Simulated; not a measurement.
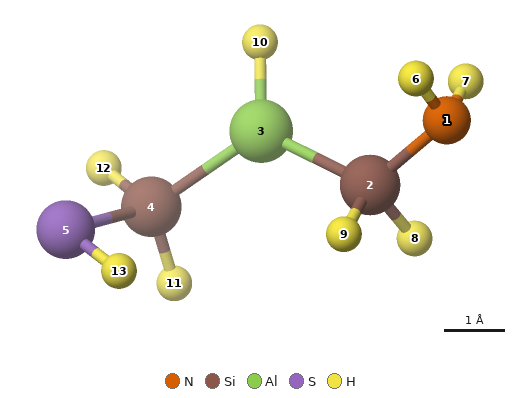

*The starting structure (ball-and-stick view, seen at a tilt; atoms are numbered from 1 in the order of the input). Sticks mark near contacts.*

Bond lengths as drawn: Al–H 1.52 Å, Al–Si 2.33 to 2.34 Å, H–N 1.07 to 1.08 Å, H–S 1.38 Å, H–Si 1.46 to 1.47 Å, N–Si 1.84 Å and S–Si 2.17 Å.

# AlSi2NH8S: nudged elastic band

The run: nudged elastic band of AlSi2NH8S. Method and program: RKS BLYP/STO-3G.

It belongs to a series of runs on one base structure; here: band between the two ends. Figures and captions count atoms from 1; the log counts them from 0 in places.

Input file
```yaml
crystal:
  periodic: [false, false, false]
  atoms:
    - { symbol: "N", position_ang: [-1.08225, 2.739865, 1.383263] }
    - { symbol: Si, position_ang: [-0.896285, 1.398212, 0.143763] }
    - { symbol: Al, position_ang: [0.044075, -0.655279, 0.736687] }
    - { symbol: Si, position_ang: [0.639147, -2.271583, -0.834286] }
    - { symbol: S, position_ang: [2.53678, -1.931314, -1.829916] }
    - { symbol: H, position_ang: [-0.108796, 2.884914, 1.81579] }
    - { symbol: H, position_ang: [-1.596523, 2.303946, 2.220517] }
    - { symbol: H, position_ang: [-2.250426, 1.206525, -0.376143] }
    - { symbol: H, position_ang: [-0.143587, 2.022382, -0.943953] }
    - { symbol: H, position_ang: [0.330934, -0.941179, 2.20275] }
    - { symbol: H, position_ang: [-0.388462, -2.449917, -1.865139] }
    - { symbol: H, position_ang: [0.800215, -3.596513, -0.241075] }
    - { symbol: H, position_ang: [2.135678, -0.744857, -2.397558] }
basis:
  gaussian: { orbitals: STO-3G }
hamiltonian:
  xc: blyp
neb:
  order_check: false
  images: 7
  f_tol: 0.05
  max_iterations: 54
  initial_path: idpp
  final_atoms:
    - { symbol: "N", position_ang: [-0.4809194, 2.42759851, -0.17585454] }
    - { symbol: Si, position_ang: [-0.93528436, 1.256401, 1.160634] }
    - { symbol: Al, position_ang: [-0.50986755, -1.0328697, 0.9701675] }
    - { symbol: Si, position_ang: [0.60918724, -1.98695284, -0.83725756] }
    - { symbol: S, position_ang: [2.55850644, -1.14996516, -1.28973965] }
    - { symbol: H, position_ang: [-0.92910005, 2.05123519, -1.07657026] }
    - { symbol: H, position_ang: [0.55738758, 2.25649567, -0.39220364] }
    - { symbol: H, position_ang: [-0.26669387, 1.79604669, 2.3445211] }
    - { symbol: H, position_ang: [-2.36378836, 1.49322032, 1.36612647] }
    - { symbol: H, position_ang: [-0.97412578, -1.9476798, 2.09226911] }
    - { symbol: H, position_ang: [-0.20921226, -1.92052914, -2.05422846] }
    - { symbol: H, position_ang: [0.88355845, -3.40987668, -0.66075661] }
    - { symbol: H, position_ang: [2.08085194, 0.13207796, -1.43240745] }
```

Launch command:
```bash
dft run input.yaml --threads 1 --pin off --max-ram 2048MiB --backend cpu --events-out ev --progress --plain --runs-dir out
```

The program's output
```
Engine: dft, aarch64-unknown-linux-gnu
Functional definition: BLYP
  parameter beta = 0.0042
  parameter a = 0.04918
  parameter b = 0.132
  parameter c = 0.2533
  parameter d = 0.349
  exchange = b88_x(beta = beta)
  correlation = lyp_c(a = a, b = b, c = c, d = d)
630 factors; integrals over basis functions are off by at most 1.2e-5 eV
mean field evaluation 1: about -34397.1098 eV, gradient 3.5e1 eV
mean field evaluation 2: about -34333.9878 eV, gradient 1.1e2 eV
mean field evaluation 4: about -34401.2098 eV, gradient 6.2e0 eV
mean field evaluation 8: about -34401.3275 eV, gradient 1.1e-1 eV
mean field -34401.32758528 eV, -1264.2254707016 hartree, gradient 7.5e-5 eV, S^2 0.000000; 0 other end points of the search recorded, 0 dependent functions left out
the calculation of the forces begins
reference -34401.32790616 eV, -1264.2254824938 hartree; 36, 36 occupied and 13, 13 virtual orbitals, 630 factors
631 factors; integrals over basis functions are off by at most 1.8e-5 eV
mean field evaluation 16: about -34397.0929 eV, gradient 3.5e1 eV
mean field -34401.29991131 eV, -1264.2244537021 hartree, gradient 5.6e-5 eV, S^2 0.000000; 0 other end points of the search recorded, 0 dependent functions left out
[... from here on the field's lines of each further geometry are left out, up to the last ...]
NEB iter   1: max|band force component| = 8.457e-1 eV/Å  barrier→ = 0.1807 eV  barrier← = 0.1530 eV  Δτ_max = 0.2000 Å  (212 SCF iters)
NEB iter   2: max|band force component| = 5.261e-1 eV/Å  barrier→ = 0.1322 eV  barrier← = 0.1046 eV  Δτ_max = 0.1345 Å  (170 SCF iters)
NEB iter   3: max|band force component| = 1.858e-1 eV/Å  barrier→ = 0.0581 eV  barrier← = 0.0304 eV  CI = image 5  Δτ_max = 0.0668 Å  (175 SCF iters)
NEB iter   4: max|band force component| = 8.061e-2 eV/Å  barrier→ = 0.0525 eV  barrier← = 0.0248 eV  CI = image 5  Δτ_max = 0.1708 Å  (162 SCF iters)
NEB iter   5: max|band force component| = 7.670e-2 eV/Å  barrier→ = 0.0445 eV  barrier← = 0.0168 eV  CI = image 5  Δτ_max = 0.1307 Å  (158 SCF iters)
NEB iter   6: max|band force component| = 4.914e-2 eV/Å  barrier→ = 0.0418 eV  barrier← = 0.0141 eV  CI = image 5  Δτ_max = 0.0487 Å  (169 SCF iters)
NEB iter   7: max|band force component| = 6.768e-2 eV/Å  barrier→ = 0.0398 eV  barrier← = 0.0122 eV  CI = image 5  Δτ_max = 0.0748 Å  (25 SCF iters)
NEB iter   8: max|band force component| = 5.179e-2 eV/Å  barrier→ = 0.0391 eV  barrier← = 0.0115 eV  CI = image 5  Δτ_max = 0.0738 Å  (170 SCF iters)
NEB iter   9: max|band force component| = 6.785e-2 eV/Å  barrier→ = 0.0388 eV  barrier← = 0.0111 eV  CI = image 5  Δτ_max = 0.0258 Å  (160 SCF iters)
the calculation of the forces begins
reference -34401.29773968 eV, -1264.2243738960 hartree; 36, 36 occupied and 13, 13 virtual orbitals, 632 factors
631 factors; integrals over basis functions are off by at most 1.8e-5 eV
mean field evaluation 640: about -34401.2891 eV, gradient 2.5e-3 eV
mean field -34401.28912278 eV, -1264.2240572308 hartree, gradient 1.4e-5 eV, S^2 0.000000; 1 other end points of the search recorded, 0 dependent functions left out
the calculation of the forces begins
reference -34401.28943542 eV, -1264.2240687204 hartree; 36, 36 occupied and 13, 13 virtual orbitals, 631 factors
NEB iter  10: max|band force component| = 2.438e-2 eV/Å  barrier→ = 0.0385 eV  barrier← = 0.0108 eV  CI = image 5  Δτ_max = 0.0000 Å  (322 SCF iters)
```

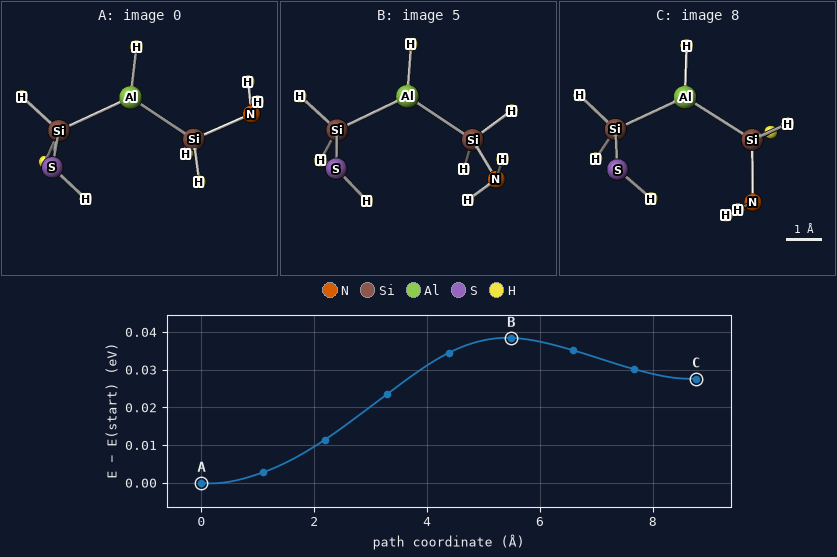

*Images of the last band (counted from 0; ball-and-stick, seen at a tilt) above the energy along the path; the line is a cubic interpolation that uses the forces.*

The highest image is number 5, 0.038 eV above the start and 0.011 eV above the end (the climbing image); the end lies 0.028 eV above the start. The path is 8.76 Å long. The band converged in 10 iterations.

```
Total energy: -34401.28943542 eV, -1264.2240687204 hartree
Atom 0 at    -0.389771     2.563289     0.305779 Å, force     0.010753    -0.006510     0.008648 eV/Å
Atom 1 at    -1.519981     1.170388    -0.099094 Å, force    -0.011184    -0.005560     0.006623 eV/Å
Atom 2 at    -0.901947    -1.013204     0.461488 Å, force     0.006173     0.015138    -0.012994 eV/Å
Atom 3 at     1.011076    -2.030217    -0.396760 Å, force     0.003301    -0.016142     0.021627 eV/Å
Atom 4 at     2.891183    -1.149740     0.240013 Å, force    -0.015405    -0.002759    -0.016934 eV/Å
Atom 5 at     0.578353     2.291077    -0.074543 Å, force    -0.004442     0.000353    -0.003128 eV/Å
Atom 6 at    -0.202131     2.501789     1.362594 Å, force    -0.005094     0.001744    -0.005105 eV/Å
Atom 7 at    -2.786836     1.558451     0.517527 Å, force     0.001789     0.005200    -0.002951 eV/Å
Atom 8 at    -1.722134     1.294306    -1.542534 Å, force    -0.000214     0.004379     0.000683 eV/Å
Atom 9 at    -1.725248    -1.777235     1.485772 Å, force     0.004253    -0.002604    -0.000482 eV/Å
Atom 10 at     1.003672    -2.063842    -1.862904 Å, force     0.004020    -0.001733    -0.001522 eV/Å
Atom 11 at     1.138241    -3.428159     0.005285 Å, force     0.001316    -0.001724    -0.001641 eV/Å
Atom 12 at     2.646024     0.048298    -0.387923 Å, force     0.004733     0.010218     0.007176 eV/Å
Dipole moment:    -0.122746    -0.271969     0.101489 e Å
this run last wrote the band of iteration 10 to [file]; this run last wrote the band within `neb.f_tol` of iteration 6 to [file]
```

The last band as extended XYZ (Å, eV, eV/Å)
```
13
Properties=species:S:1:pos:R:3:forces:R:3 image=0 energy=-34401.32758
N    -1.0822    2.7399    1.3833    0.0078  -0.0080   0.0061
Si   -0.8963    1.3982    0.1438   -0.0055   0.0049   0.0021
Al    0.0441   -0.6553    0.7367    0.0043  -0.0024   0.0105
Si    0.6391   -2.2716   -0.8343    0.0021   0.0006  -0.0048
S     2.5368   -1.9313   -1.8299   -0.0061   0.0111  -0.0028
H    -0.1088    2.8849    1.8158   -0.0128  -0.0029  -0.0053
H    -1.5965    2.3039    2.2205    0.0060   0.0039  -0.0074
H    -2.2504    1.2065   -0.3761    0.0057   0.0011   0.0017
H    -0.1436    2.0224   -0.9440   -0.0020   0.0003   0.0016
H     0.3309   -0.9412    2.2027   -0.0018   0.0014  -0.0121
H    -0.3885   -2.4499   -1.8651   -0.0007   0.0003   0.0027
H     0.8002   -3.5965   -0.2411   -0.0006   0.0016   0.0002
H     2.1357   -0.7449   -2.3976    0.0036  -0.0119   0.0076
13
Properties=species:S:1:pos:R:3:forces:R:3 image=1 energy=-34401.32477
N    -0.9645    2.7658    1.2367   -0.0016   0.0045   0.0004
Si   -1.0636    1.3313    0.0948    0.0006   0.0016   0.0005
Al   -0.1709   -0.7335    0.7209   -0.0021  -0.0025  -0.0035
Si    0.7127   -2.2509   -0.8113    0.0006  -0.0011  -0.0022
S     2.7345   -1.8041   -1.4603    0.0027  -0.0014  -0.0017
H     0.0771    2.8909    1.4704    0.0003   0.0003   0.0022
H    -1.3306    2.4206    2.1862   -0.0023  -0.0024   0.0007
H    -2.4947    1.1940   -0.1779    0.0003  -0.0028  -0.0015
H    -0.4727    1.8285   -1.1463    0.0023  -0.0003   0.0007
H    -0.0919   -1.0796    2.1991    0.0035   0.0029   0.0000
H    -0.1257   -2.3968   -2.0054   -0.0023   0.0007   0.0022
H     0.8213   -3.6025   -0.2688   -0.0017   0.0008   0.0017
H     2.3895   -0.5984   -2.0233   -0.0003  -0.0003   0.0004
13
Properties=species:S:1:pos:R:3:forces:R:3 image=2 energy=-34401.31608
N    -0.8160    2.7531    1.0597   -0.0007  -0.0036  -0.0009
Si   -1.2169    1.2763    0.0409    0.0029   0.0085   0.0022
Al   -0.3872   -0.8107    0.6803   -0.0048  -0.0053  -0.0035
Si    0.7873   -2.2145   -0.7611    0.0048  -0.0024  -0.0062
S     2.8622   -1.6522   -1.0597    0.0042   0.0002  -0.0026
H     0.2570    2.7978    1.1112   -0.0016   0.0035   0.0038
H    -1.0429    2.4880    2.0764   -0.0040  -0.0002   0.0006
H    -2.6795    1.2535    0.0115   -0.0006  -0.0049  -0.0026
H    -0.7995    1.6586   -1.3063    0.0042   0.0006   0.0005
H    -0.5270   -1.2307    2.1345    0.0064   0.0038   0.0011
H     0.1555   -2.3296   -2.0791   -0.0050  -0.0001   0.0025
H     0.8762   -3.5878   -0.2723   -0.0053   0.0010   0.0047
H     2.5513   -0.4366   -1.6214   -0.0006  -0.0011   0.0004
13
Properties=species:S:1:pos:R:3:forces:R:3 image=3 energy=-34401.30400
N    -0.6525    2.7059    0.8468    0.0007  -0.0151   0.0004
Si   -1.3474    1.2333   -0.0111    0.0061   0.0149  -0.0008
Al   -0.5917   -0.8841    0.6222   -0.0072  -0.0080  -0.0026
Si    0.8605   -2.1608   -0.6772    0.0094  -0.0041  -0.0083
S     2.9232   -1.4850   -0.6391    0.0033   0.0028  -0.0028
H     0.4156    2.6369    0.7413   -0.0033   0.0066   0.0041
H    -0.7511    2.5142    1.9002   -0.0043   0.0036  -0.0013
H    -2.7908    1.3596    0.1867   -0.0010  -0.0071  -0.0017
H    -1.1125    1.5136   -1.4259    0.0044   0.0035  -0.0002
H    -0.9619   -1.4027    2.0020    0.0075   0.0035   0.0041
H     0.4402   -2.2447   -2.0794   -0.0060  -0.0010   0.0016
H     0.9530   -3.5495   -0.2349   -0.0088   0.0010   0.0060
H     2.6357   -0.2713   -1.2170   -0.0009  -0.0006   0.0015
13
Properties=species:S:1:pos:R:3:forces:R:3 image=4 energy=-34401.29303
N    -0.5035    2.6395    0.5910   -0.0027  -0.0233   0.0026
Si   -1.4501    1.1999   -0.0580    0.0058   0.0187  -0.0001
Al   -0.7682   -0.9509    0.5502   -0.0023  -0.0070  -0.0078
Si    0.9373   -2.0946   -0.5512    0.0032  -0.0076  -0.0067
S     2.9342   -1.3168   -0.2049    0.0045   0.0046  -0.0011
H     0.5286    2.4543    0.3515   -0.0019   0.0067   0.0024
H    -0.4739    2.5210    1.6594   -0.0008   0.0060  -0.0033
H    -2.8257    1.4737    0.3533   -0.0026  -0.0066  -0.0008
H    -1.4202    1.3898   -1.5073    0.0039   0.0042   0.0002
H    -1.3796   -1.5952    1.7836    0.0051   0.0048   0.0060
H     0.7244   -2.1522   -2.0010   -0.0036  -0.0019   0.0019
H     1.0435   -3.4910   -0.1375   -0.0055   0.0012   0.0035
H     2.6738   -0.1125   -0.8144   -0.0033   0.0002   0.0031
13
Properties=species:S:1:pos:R:3:forces:R:3 image=5 energy=-34401.28912
N    -0.3898    2.5633    0.3058    0.0108  -0.0065   0.0086
Si   -1.5200    1.1704   -0.0991   -0.0112  -0.0056   0.0066
Al   -0.9019   -1.0132    0.4615    0.0062   0.0151  -0.0130
Si    1.0111   -2.0302   -0.3968    0.0033  -0.0161   0.0216
S     2.8912   -1.1497    0.2400   -0.0154  -0.0028  -0.0169
H     0.5784    2.2911   -0.0745   -0.0044   0.0004  -0.0031
H    -0.2021    2.5018    1.3626   -0.0051   0.0017  -0.0051
H    -2.7868    1.5585    0.5175    0.0018   0.0052  -0.0030
H    -1.7221    1.2943   -1.5425   -0.0002   0.0044   0.0007
H    -1.7252   -1.7772    1.4858    0.0043  -0.0026  -0.0005
H     1.0037   -2.0638   -1.8629    0.0040  -0.0017  -0.0015
H     1.1382   -3.4282    0.0053    0.0013  -0.0017  -0.0016
H     2.6460    0.0483   -0.3879    0.0047   0.0102   0.0072
13
Properties=species:S:1:pos:R:3:forces:R:3 image=6 energy=-34401.29237
N    -0.3287    2.4946   -0.0126   -0.0141  -0.0072   0.0144
Si   -1.5727    1.1476   -0.1320    0.0176   0.0217  -0.0064
Al   -0.9782   -1.0572    0.3631   -0.0127  -0.0101  -0.0220
Si    1.0860   -1.9719   -0.2163    0.0245  -0.0062   0.0078
S     2.8240   -1.0249    0.6744    0.0009   0.0070  -0.0020
H     0.5550    2.1437   -0.5135    0.0005  -0.0060  -0.0087
H     0.0156    2.4903    1.0054    0.0089   0.0069  -0.0030
H    -2.6799    1.6257    0.6932   -0.0015  -0.0135   0.0050
H    -2.0448    1.2241   -1.5152    0.0000   0.0027   0.0009
H    -1.9667   -1.9364    1.1121    0.0027   0.0013   0.0072
H     1.2799   -1.9788   -1.6704   -0.0098  -0.0032  -0.0028
H     1.2252   -3.3703    0.1802   -0.0125   0.0022   0.0031
H     2.6059    0.1785    0.0462   -0.0045   0.0043   0.0066
13
Properties=species:S:1:pos:R:3:forces:R:3 image=7 energy=-34401.29743
N    -0.3221    2.4479   -0.3139   -0.0111   0.0079   0.0019
Si   -1.5932    1.1331   -0.1703    0.0098   0.0070  -0.0021
Al   -1.0031   -1.0880    0.2513   -0.0059  -0.0037  -0.0121
Si    1.1508   -1.9320   -0.0344    0.0108  -0.0019   0.0049
S     2.7183   -0.9520    1.1012    0.0002   0.0028   0.0009
H     0.4191    2.0871   -1.0023    0.0017  -0.0063  -0.0048
H     0.2391    2.4278    0.6015    0.0084  -0.0010   0.0028
H    -2.5078    1.6419    0.8505   -0.0011  -0.0061   0.0033
H    -2.3249    1.2105   -1.4352   -0.0009  -0.0002   0.0008
H    -2.0828   -2.0378    0.7448    0.0009  -0.0002   0.0037
H     1.5415   -1.9129   -1.4488   -0.0044  -0.0018  -0.0027
H     1.2734   -3.3321    0.3606   -0.0056   0.0004   0.0009
H     2.5121    0.2717    0.5097   -0.0029   0.0032   0.0026
13
Properties=species:S:1:pos:R:3:forces:R:3 image=8 energy=-34401.29991
N    -0.3011    2.3008   -0.8778    0.0010   0.0070  -0.0016
Si   -1.0548    1.5236    0.6028    0.0007  -0.0034   0.0010
Al   -0.7340   -0.7394    1.0866   -0.0005   0.0004  -0.0002
Si    0.6353   -2.1422   -0.1730   -0.0012  -0.0021  -0.0002
S     2.6789   -1.4691   -0.4482   -0.0035   0.0130  -0.0065
H    -0.6009    1.7059   -1.7205    0.0004  -0.0023   0.0006
H     0.7476    2.0703   -0.8436   -0.0013  -0.0023   0.0005
H    -0.5802    2.3483    1.7139   -0.0009   0.0001   0.0007
H    -2.4810    1.8180    0.4679    0.0004   0.0007  -0.0008
H    -1.4441   -1.3251    2.2966    0.0001   0.0000   0.0005
H     0.0542   -2.3893   -1.4984    0.0010   0.0005   0.0005
H     0.7915   -3.4718    0.4092   -0.0002   0.0003   0.0008
H     2.3090   -0.2649   -1.0007    0.0039  -0.0119   0.0048
```

Summary

| quantity | value |
| --- | --- |
| outcome | converged |
| highest image above the start | 0.038 eV |
| highest image above the end | 0.011 eV |
| hardware | 1 thread of Arm Neoverse V2, 24 GiB of memory available, shared host |
| wall time | 2.9 min |
| peak memory | 0.1 GiB |

Whether the highest image is a saddle point, and of what order, was not checked.
